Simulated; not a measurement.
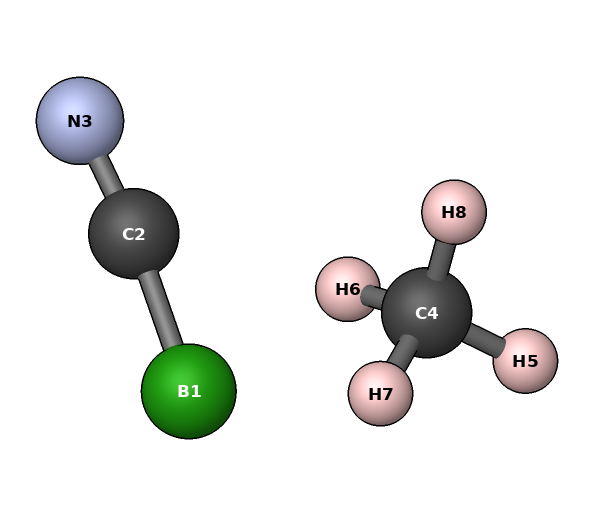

The questions are on Mulliken charges. The geometry was computed by an optimisation with PBE0-D4/def2-TZVP. No frequency run is at hand to confirm it as a minimum. Properties computed with RKS PBE0-D4/def2-TZVP.

List the Mulliken charges.

```
atom  value (e)
  B1       0.04
  C2      −0.13
  N3       0.03
  C4      −0.55
  H5       0.15
  H6       0.15
  H7       0.15
  H8       0.15
```

Mulliken values depend strongly on the basis set and can even reverse the polarity of a bond.

Cost: a run of the PBE0-D4/def2-TZVP calculation behind this (8 atoms in its input) took 31 s (wall time) on 2 threads of Arm Neoverse V1. The host was shared with other jobs. The program was a development build.
